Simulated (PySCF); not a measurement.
| atom | x (Å) | y (Å) | z (Å) |
| --- | --- | --- | --- |
| O | -2.9265 | -0.9962 | 0.3751 |
| C | -1.8098 | -1.2393 | 0.0826 |
| F | -1.4590 | -2.5202 | -0.2246 |
| C | -0.6467 | -0.3350 | 0.0051 |
| C | 0.6094 | -0.7537 | -0.1651 |
| Si | 2.2033 | 0.2895 | -0.2079 |
| C | -1.0173 | 1.1127 | 0.2101 |
| F | -1.3186 | 1.3746 | 1.4900 |
| F | -2.0660 | 1.4845 | -0.5281 |
| F | -0.0186 | 1.9510 | -0.1166 |
| H | 0.7329 | -1.8230 | -0.2821 |
| H | 2.1799 | 1.0671 | -1.4411 |
| H | 2.2628 | 1.0966 | 1.0044 |
| H | 3.2733 | -0.7091 | -0.2239 |

Geometry: GFN2-xTB.

Method: PBE0/pcSseg-1, SCF density, gas phase, non-relativistic in PySCF.

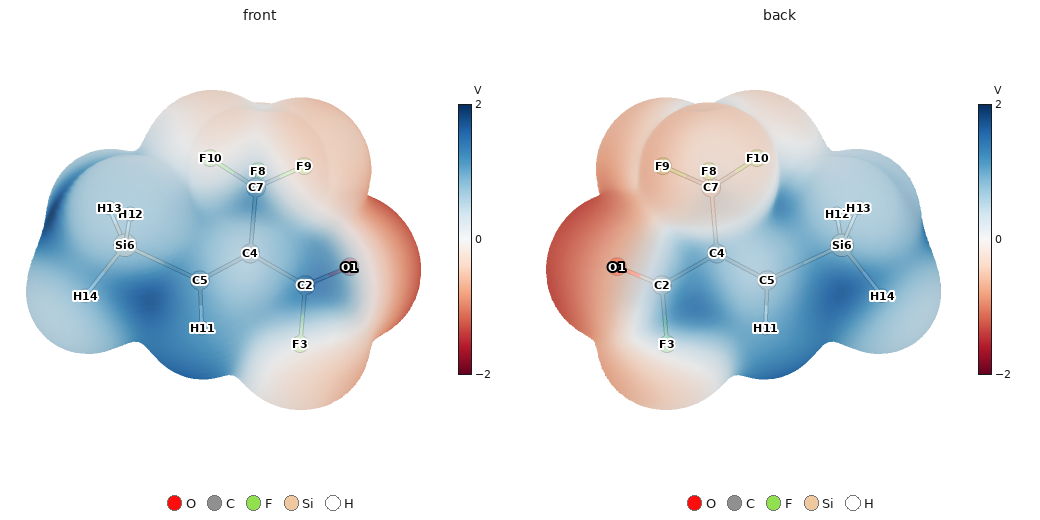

C$_{4}$H$_{4}$F$_{4}$OSi (SMILES O=C(F)/C(=C/[SiH3])C(F)(F)F). The molecular electrostatic potential painted on the density surface at 0.002 e/bohr³, seen from the front and from behind; the colour scale runs from red (negative) to blue (positive).

### Which sites attract a positive test charge, and which a negative one?

A positive charge is drawn to the negative regions and a negative charge to the positive ones. The most negative region (about −1.3 V) lies over O1, the most positive (about +1.8 V) over Si6. O1 is a likely acceptor of a hydrogen bond.

Cost: the PBE0/pcSseg-1 NMR shielding run behind this (14 atoms in its input) took 1.9 min of wall time on one thread (processor not recorded).
